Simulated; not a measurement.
Molecular dynamics, with input and output: WH$_{2}$OF$_{5}$ (part 1 of 3)

The run: molecular dynamics of WH$_{2}$OF$_{5}$, multiplicity 2. Method and program: UKS PBE/def2-SVP.

It belongs to a series of runs on one base structure; here: dynamics from the highest image of the converged band. Figures and captions count atoms from 1; the log counts them from 0 in places.

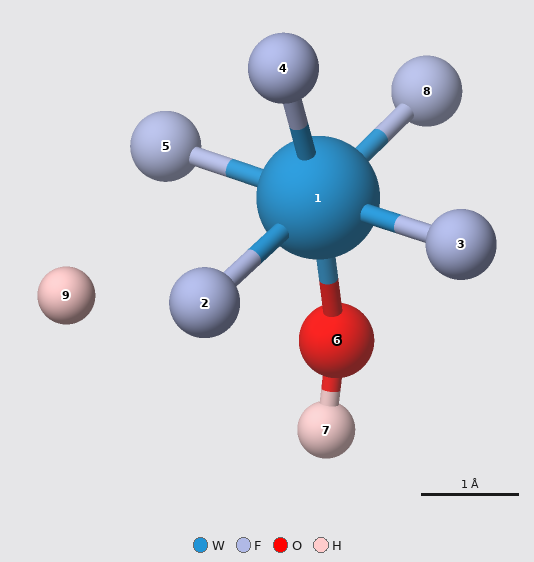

**Figure 1.** The structure as given in the input (ball-and-stick view, seen at a tilt; atoms are numbered from 1 in the order of the input). Sticks mark near contacts. Bond lengths as drawn: F–W 1.87 to 1.96 Å, H–O 0.97 Å and O–W 1.85 Å.

**Input file**
```yaml
crystal:
  periodic: [false, false, false]
  atoms:
    - { symbol: W, position_ang: [0.100061, -0.022336, 0.058153] }
    - { symbol: F, position_ang: [0.417132, 0.092627, 1.988873] }
    - { symbol: F, position_ang: [1.952129, 0.117436, -0.264828] }
    - { symbol: F, position_ang: [0.050689, 1.842487, 0.147427] }
    - { symbol: F, position_ang: [-1.729682, 0.008615, 0.508236] }
    - { symbol: O, position_ang: [0.179702, -1.865107, 0.232235] }
    - { symbol: H, position_ang: [0.320202, -2.713438, 0.683406] }
    - { symbol: F, position_ang: [-0.182773, -0.032939, -1.787183] }
    - { symbol: H, position_ang: [-0.725861, 0.205551, 2.875979] }
magnetization:
  spin_polarized: true
  initial_magnetization: 1
basis:
  gaussian: { orbitals: def2-SVP }
hamiltonian:
  xc: pbe
md:
  timestep: 0.5
  n_steps: 200
  ensemble: nve
  temperature: 300.0
  initial_velocities: maxwell_boltzmann
  seed: 5567
```

Machine: 4 threads of Arm Neoverse V2, 24 GiB of memory available, shared host.

Launched with:
```bash
dft run input.yaml --threads 4 --pin off --max-ram 5120MiB --backend cpu --events-out ev --progress --plain --runs-dir out
```

**Log**
```
Engine: dft, aarch64-unknown-linux-gnu
Functional definition: PBE
  parameter kappa = 0.804
  parameter beta = 0.06672455060314922
  exchange = pbe_x(kappa = kappa, mu = beta*pi^2/3)
  correlation = pbe_c(beta = beta)
1306 factors; their error is unknown
mean field evaluation 1: about -17453.9159 eV, gradient 6.6e1 eV
mean field evaluation 2: about -17233.4345 eV, gradient 2.2e2 eV
mean field evaluation 4: about -17466.5457 eV, gradient 2.4e1 eV
mean field evaluation 8: about -17468.9198 eV, gradient 2.1e0 eV
mean field evaluation 16: about -17468.8771 eV, gradient 2.9e-2 eV
mean field evaluation 32: about -17467.0281 eV, gradient 4.3e0 eV
mean field -17468.87711826 eV, -641.9693932658 hartree, gradient 3.2e-5 eV, S^2 0.756399; 3 other end points of the search recorded, 0 dependent functions left out
the calculation of the forces begins
reference -17468.87718985 eV, -641.9693958967 hartree; 35, 34 occupied and 91, 92 virtual orbitals, 1306 factors
md step     0: t =     0.00 fs  T =   300.0 K  F+E_penalty+E_count = -17468.87711826 eV  E_kin = 0.271446 eV  conserved = -17468.60567226 eV  (85 SCF iters)
these checks for a lower state are left out or cut short: starts, cluster_reference, orbital_swaps, neighbouring_geometries, increment
1306 factors; their error is unknown
mean field -17468.87484796 eV, -641.9693098338 hartree, gradient 2.2e-5 eV, S^2 0.756345; 0 other end points of the search recorded, 0 dependent functions left out
the calculation of the forces begins
reference -17468.87491961 eV, -641.9693124669 hartree; 35, 34 occupied and 91, 92 virtual orbitals, 1306 factors
md step     1: t =     0.50 fs  T =   297.6 K  F+E_penalty+E_count = -17468.87484796 eV  E_kin = 0.269240 eV  conserved = -17468.60560789 eV  (39 SCF iters)
[... from here on the SCF iterations and repeated set-up lines of each step are left out, up to the last step ...]
md step     2: t =     1.00 fs  T =   291.5 K  F+E_penalty+E_count = -17468.86914513 eV  E_kin = 0.263736 eV  conserved = -17468.60540937 eV  (40 SCF iters)
md step     3: t =     1.50 fs  T =   285.0 K  F+E_penalty+E_count = -17468.86309541 eV  E_kin = 0.257915 eV  conserved = -17468.60518019 eV  (40 SCF iters)
md step     4: t =     2.00 fs  T =   282.0 K  F+E_penalty+E_count = -17468.86020253 eV  E_kin = 0.255140 eV  conserved = -17468.60506285 eV  (39 SCF iters)
md step     5: t =     2.50 fs  T =   284.2 K  F+E_penalty+E_count = -17468.86225277 eV  E_kin = 0.257118 eV  conserved = -17468.60513485 eV  (39 SCF iters)
md step     6: t =     3.00 fs  T =   290.5 K  F+E_penalty+E_count = -17468.86817017 eV  E_kin = 0.262826 eV  conserved = -17468.60534432 eV  (39 SCF iters)
md step     7: t =     3.50 fs  T =   297.5 K  F+E_penalty+E_count = -17468.87477954 eV  E_kin = 0.269225 eV  conserved = -17468.60555432 eV  (39 SCF iters)
md step     8: t =     4.00 fs  T =   301.9 K  F+E_penalty+E_count = -17468.87884988 eV  E_kin = 0.273203 eV  conserved = -17468.60564702 eV  (39 SCF iters)
md step     9: t =     4.50 fs  T =   302.1 K  F+E_penalty+E_count = -17468.87890095 eV  E_kin = 0.273310 eV  conserved = -17468.60559059 eV  (39 SCF iters)
md step    10: t =     5.00 fs  T =   298.8 K  F+E_penalty+E_count = -17468.87574913 eV  E_kin = 0.270317 eV  conserved = -17468.60543206 eV  (39 SCF iters)
md step    11: t =     5.50 fs  T =   294.6 K  F+E_penalty+E_count = -17468.87183843 eV  E_kin = 0.266588 eV  conserved = -17468.60525065 eV  (39 SCF iters)
md step    12: t =     6.00 fs  T =   292.8 K  F+E_penalty+E_count = -17468.87001829 eV  E_kin = 0.264900 eV  conserved = -17468.60511798 eV  (39 SCF iters)
md step    13: t =     6.50 fs  T =   295.4 K  F+E_penalty+E_count = -17468.87239897 eV  E_kin = 0.267320 eV  conserved = -17468.60507897 eV  (39 SCF iters)
md step    14: t =     7.00 fs  T =   303.4 K  F+E_penalty+E_count = -17468.87962443 eV  E_kin = 0.274479 eV  conserved = -17468.60514523 eV  (38 SCF iters)
md step    15: t =     7.50 fs  T =   315.4 K  F+E_penalty+E_count = -17468.89067825 eV  E_kin = 0.285383 eV  conserved = -17468.60529565 eV  (39 SCF iters)
md step    16: t =     8.00 fs  T =   329.1 K  F+E_penalty+E_count = -17468.90323282 eV  E_kin = 0.297756 eV  conserved = -17468.60547718 eV  (39 SCF iters)
md step    17: t =     8.50 fs  T =   341.4 K  F+E_penalty+E_count = -17468.91450780 eV  E_kin = 0.308894 eV  conserved = -17468.60561393 eV  (39 SCF iters)
md step    18: t =     9.00 fs  T =   350.2 K  F+E_penalty+E_count = -17468.92247130 eV  E_kin = 0.316839 eV  conserved = -17468.60563186 eV  (38 SCF iters)
md step    19: t =     9.50 fs  T =   355.3 K  F+E_penalty+E_count = -17468.92696407 eV  E_kin = 0.321461 eV  conserved = -17468.60550269 eV  (38 SCF iters)
md step    20: t =    10.00 fs  T =   359.0 K  F+E_penalty+E_count = -17468.93007499 eV  E_kin = 0.324792 eV  conserved = -17468.60528325 eV  (38 SCF iters)
md step    21: t =    10.50 fs  T =   364.8 K  F+E_penalty+E_count = -17468.93522055 eV  E_kin = 0.330117 eV  conserved = -17468.60510388 eV  (37 SCF iters)
md step    22: t =    11.00 fs  T =   375.8 K  F+E_penalty+E_count = -17468.94516057 eV  E_kin = 0.340074 eV  conserved = -17468.60508611 eV  (37 SCF iters)
md step    23: t =    11.50 fs  T =   392.3 K  F+E_penalty+E_count = -17468.96018824 eV  E_kin = 0.354941 eV  conserved = -17468.60524699 eV  (37 SCF iters)
md step    24: t =    12.00 fs  T =   411.6 K  F+E_penalty+E_count = -17468.97787584 eV  E_kin = 0.372391 eV  conserved = -17468.60548490 eV  (37 SCF iters)
md step    25: t =    12.50 fs  T =   429.8 K  F+E_penalty+E_count = -17468.99458040 eV  E_kin = 0.388919 eV  conserved = -17468.60566160 eV  (37 SCF iters)
md step    26: t =    13.00 fs  T =   444.1 K  F+E_penalty+E_count = -17469.00752933 eV  E_kin = 0.401832 eV  conserved = -17468.60569691 eV  (37 SCF iters)
md step    27: t =    13.50 fs  T =   453.7 K  F+E_penalty+E_count = -17469.01608664 eV  E_kin = 0.410488 eV  conserved = -17468.60559901 eV  (36 SCF iters)
md step    28: t =    14.00 fs  T =   460.0 K  F+E_penalty+E_count = -17469.02169176 eV  E_kin = 0.416258 eV  conserved = -17468.60543330 eV  (37 SCF iters)
md step    29: t =    14.50 fs  T =   465.9 K  F+E_penalty+E_count = -17469.02687912 eV  E_kin = 0.421601 eV  conserved = -17468.60527845 eV  (36 SCF iters)
md step    30: t =    15.00 fs  T =   474.0 K  F+E_penalty+E_count = -17469.03405971 eV  E_kin = 0.428867 eV  conserved = -17468.60519305 eV  (36 SCF iters)
md step    31: t =    15.50 fs  T =   485.6 K  F+E_penalty+E_count = -17469.04456871 eV  E_kin = 0.439362 eV  conserved = -17468.60520657 eV  (36 SCF iters)
md step    32: t =    16.00 fs  T =   500.5 K  F+E_penalty+E_count = -17469.05818376 eV  E_kin = 0.452867 eV  conserved = -17468.60531634 eV  (36 SCF iters)
md step    33: t =    16.50 fs  T =   516.9 K  F+E_penalty+E_count = -17469.07317141 eV  E_kin = 0.467684 eV  conserved = -17468.60548738 eV  (36 SCF iters)
md step    34: t =    17.00 fs  T =   531.8 K  F+E_penalty+E_count = -17469.08685886 eV  E_kin = 0.481203 eV  conserved = -17468.60565622 eV  (35 SCF iters)
md step    35: t =    17.50 fs  T =   542.6 K  F+E_penalty+E_count = -17469.09665671 eV  E_kin = 0.490912 eV  conserved = -17468.60574453 eV  (35 SCF iters)
md step    36: t =    18.00 fs  T =   547.7 K  F+E_penalty+E_count = -17469.10127791 eV  E_kin = 0.495585 eV  conserved = -17468.60569279 eV  (36 SCF iters)
md step    37: t =    18.50 fs  T =   548.3 K  F+E_penalty+E_count = -17469.10161209 eV  E_kin = 0.496105 eV  conserved = -17468.60550679 eV  (36 SCF iters)
md step    38: t =    19.00 fs  T =   547.4 K  F+E_penalty+E_count = -17469.10057382 eV  E_kin = 0.495294 eV  conserved = -17468.60527995 eV  (35 SCF iters)
md step    39: t =    19.50 fs  T =   548.7 K  F+E_penalty+E_count = -17469.10164054 eV  E_kin = 0.496490 eV  conserved = -17468.60515092 eV  (35 SCF iters)
md step    40: t =    20.00 fs  T =   554.3 K  F+E_penalty+E_count = -17469.10676249 eV  E_kin = 0.501557 eV  conserved = -17468.60520590 eV  (36 SCF iters)
md step    41: t =    20.50 fs  T =   563.3 K  F+E_penalty+E_count = -17469.11509058 eV  E_kin = 0.509683 eV  conserved = -17468.60540753 eV  (37 SCF iters)
md step    42: t =    21.00 fs  T =   572.4 K  F+E_penalty+E_count = -17469.12352879 eV  E_kin = 0.517903 eV  conserved = -17468.60562618 eV  (36 SCF iters)
md step    43: t =    21.50 fs  T =   577.9 K  F+E_penalty+E_count = -17469.12866590 eV  E_kin = 0.522926 eV  conserved = -17468.60573989 eV  (33 SCF iters)
md step    44: t =    22.00 fs  T =   578.0 K  F+E_penalty+E_count = -17469.12864690 eV  E_kin = 0.522942 eV  conserved = -17468.60570539 eV  (37 SCF iters)
md step    45: t =    22.50 fs  T =   572.9 K  F+E_penalty+E_count = -17469.12388951 eV  E_kin = 0.518329 eV  conserved = -17468.60556030 eV  (36 SCF iters)
md step    46: t =    23.00 fs  T =   565.0 K  F+E_penalty+E_count = -17469.11656323 eV  E_kin = 0.511182 eV  conserved = -17468.60538096 eV  (35 SCF iters)
md step    47: t =    23.50 fs  T =   557.2 K  F+E_penalty+E_count = -17469.10942766 eV  E_kin = 0.504187 eV  conserved = -17468.60524086 eV  (34 SCF iters)
md step    48: t =    24.00 fs  T =   552.0 K  F+E_penalty+E_count = -17469.10467245 eV  E_kin = 0.499485 eV  conserved = -17468.60518780 eV  (36 SCF iters)
md step    49: t =    24.50 fs  T =   550.3 K  F+E_penalty+E_count = -17469.10314085 eV  E_kin = 0.497904 eV  conserved = -17468.60523684 eV  (36 SCF iters)
md step    50: t =    25.00 fs  T =   551.2 K  F+E_penalty+E_count = -17469.10407501 eV  E_kin = 0.498705 eV  conserved = -17468.60537049 eV  (36 SCF iters)
md step    51: t =    25.50 fs  T =   552.4 K  F+E_penalty+E_count = -17469.10539589 eV  E_kin = 0.499856 eV  conserved = -17468.60554035 eV  (38 SCF iters)
md step    52: t =    26.00 fs  T =   551.3 K  F+E_penalty+E_count = -17469.10448221 eV  E_kin = 0.498807 eV  conserved = -17468.60567515 eV  (37 SCF iters)
md step    53: t =    26.50 fs  T =   545.5 K  F+E_penalty+E_count = -17469.09930592 eV  E_kin = 0.493605 eV  conserved = -17468.60570070 eV  (36 SCF iters)
md step    54: t =    27.00 fs  T =   534.9 K  F+E_penalty+E_count = -17469.08956693 eV  E_kin = 0.483986 eV  conserved = -17468.60558086 eV  (34 SCF iters)
md step    55: t =    27.50 fs  T =   521.5 K  F+E_penalty+E_count = -17469.07720362 eV  E_kin = 0.471846 eV  conserved = -17468.60535721 eV  (35 SCF iters)
md step    56: t =    28.00 fs  T =   509.0 K  F+E_penalty+E_count = -17469.06569838 eV  E_kin = 0.460549 eV  conserved = -17468.60514985 eV  (35 SCF iters)
md step    57: t =    28.50 fs  T =   500.8 K  F+E_penalty+E_count = -17469.05823382 eV  E_kin = 0.453146 eV  conserved = -17468.60508761 eV  (34 SCF iters)
md step    58: t =    29.00 fs  T =   498.0 K  F+E_penalty+E_count = -17469.05576904 eV  E_kin = 0.450561 eV  conserved = -17468.60520833 eV  (33 SCF iters)
md step    59: t =    29.50 fs  T =   498.5 K  F+E_penalty+E_count = -17469.05647223 eV  E_kin = 0.451044 eV  conserved = -17468.60542802 eV  (34 SCF iters)
md step    60: t =    30.00 fs  T =   498.8 K  F+E_penalty+E_count = -17469.05696669 eV  E_kin = 0.451358 eV  conserved = -17468.60560876 eV  (36 SCF iters)
md step    61: t =    30.50 fs  T =   496.0 K  F+E_penalty+E_count = -17469.05440804 eV  E_kin = 0.448751 eV  conserved = -17468.60565695 eV  (36 SCF iters)
md step    62: t =    31.00 fs  T =   488.9 K  F+E_penalty+E_count = -17469.04794891 eV  E_kin = 0.442383 eV  conserved = -17468.60556619 eV  (36 SCF iters)
md step    63: t =    31.50 fs  T =   479.1 K  F+E_penalty+E_count = -17469.03890106 eV  E_kin = 0.433506 eV  conserved = -17468.60539555 eV  (35 SCF iters)
md step    64: t =    32.00 fs  T =   469.3 K  F+E_penalty+E_count = -17469.02986730 eV  E_kin = 0.424644 eV  conserved = -17468.60522376 eV  (35 SCF iters)
md step    65: t =    32.50 fs  T =   462.4 K  F+E_penalty+E_count = -17469.02351980 eV  E_kin = 0.418405 eV  conserved = -17468.60511452 eV  (36 SCF iters)
md step    66: t =    33.00 fs  T =   460.3 K  F+E_penalty+E_count = -17469.02157423 eV  E_kin = 0.416471 eV  conserved = -17468.60510285 eV  (36 SCF iters)
md step    67: t =    33.50 fs  T =   463.1 K  F+E_penalty+E_count = -17469.02421496 eV  E_kin = 0.419023 eV  conserved = -17468.60519211 eV  (35 SCF iters)
md step    68: t =    34.00 fs  T =   469.4 K  F+E_penalty+E_count = -17469.03003895 eV  E_kin = 0.424685 eV  conserved = -17468.60535359 eV  (36 SCF iters)
md step    69: t =    34.50 fs  T =   476.3 K  F+E_penalty+E_count = -17469.03652590 eV  E_kin = 0.430997 eV  conserved = -17468.60552860 eV  (38 SCF iters)
md step    70: t =    35.00 fs  T =   481.1 K  F+E_penalty+E_count = -17469.04098717 eV  E_kin = 0.435348 eV  conserved = -17468.60563927 eV  (38 SCF iters)
md step    71: t =    35.50 fs  T =   482.0 K  F+E_penalty+E_count = -17469.04178342 eV  E_kin = 0.436165 eV  conserved = -17468.60561889 eV  (38 SCF iters)
md step    72: t =    36.00 fs  T =   479.5 K  F+E_penalty+E_count = -17469.03932191 eV  E_kin = 0.433865 eV  conserved = -17468.60545733 eV  (38 SCF iters)
md step    73: t =    36.50 fs  T =   476.2 K  F+E_penalty+E_count = -17469.03614914 eV  E_kin = 0.430917 eV  conserved = -17468.60523243 eV  (38 SCF iters)
md step    74: t =    37.00 fs  T =   475.9 K  F+E_penalty+E_count = -17469.03572126 eV  E_kin = 0.430640 eV  conserved = -17468.60508109 eV  (38 SCF iters)
md step    75: t =    37.50 fs  T =   481.0 K  F+E_penalty+E_count = -17469.04033307 eV  E_kin = 0.435226 eV  conserved = -17468.60510681 eV  (41 SCF iters)
md step    76: t =    38.00 fs  T =   491.0 K  F+E_penalty+E_count = -17469.04958409 eV  E_kin = 0.444288 eV  conserved = -17468.60529613 eV  (32 SCF iters)
md step    77: t =    38.50 fs  T =   502.9 K  F+E_penalty+E_count = -17469.06058487 eV  E_kin = 0.455056 eV  conserved = -17468.60552868 eV  (32 SCF iters)
md step    78: t =    39.00 fs  T =   512.9 K  F+E_penalty+E_count = -17469.06974536 eV  E_kin = 0.464073 eV  conserved = -17468.60567278 eV  (32 SCF iters)
md step    79: t =    39.50 fs  T =   518.5 K  F+E_penalty+E_count = -17469.07477583 eV  E_kin = 0.469107 eV  conserved = -17468.60566906 eV  (32 SCF iters)
md step    80: t =    40.00 fs  T =   519.6 K  F+E_penalty+E_count = -17469.07564445 eV  E_kin = 0.470101 eV  conserved = -17468.60554360 eV  (32 SCF iters)
md step    81: t =    40.50 fs  T =   518.2 K  F+E_penalty+E_count = -17469.07423497 eV  E_kin = 0.468866 eV  conserved = -17468.60536945 eV  (32 SCF iters)
md step    82: t =    41.00 fs  T =   517.2 K  F+E_penalty+E_count = -17469.07323879 eV  E_kin = 0.468016 eV  conserved = -17468.60522248 eV  (32 SCF iters)
md step    83: t =    41.50 fs  T =   519.2 K  F+E_penalty+E_count = -17469.07495465 eV  E_kin = 0.469798 eV  conserved = -17468.60515627 eV  (32 SCF iters)
md step    84: t =    42.00 fs  T =   525.2 K  F+E_penalty+E_count = -17469.08042120 eV  E_kin = 0.475228 eV  conserved = -17468.60519312 eV  (33 SCF iters)
md step    85: t =    42.50 fs  T =   534.6 K  F+E_penalty+E_count = -17469.08905155 eV  E_kin = 0.483729 eV  conserved = -17468.60532252 eV  (34 SCF iters)
md step    86: t =    43.00 fs  T =   545.2 K  F+E_penalty+E_count = -17469.09880820 eV  E_kin = 0.493307 eV  conserved = -17468.60550112 eV  (42 SCF iters)
md step    87: t =    43.50 fs  T =   554.0 K  F+E_penalty+E_count = -17469.10690761 eV  E_kin = 0.501249 eV  conserved = -17468.60565843 eV  (34 SCF iters)
```

Timing: the PBE/def2-SVP dynamics run behind this (9 atoms in its input) took 10 min on 4 threads of Arm Neoverse V2. The machine was shared with other jobs. The program was a development build.
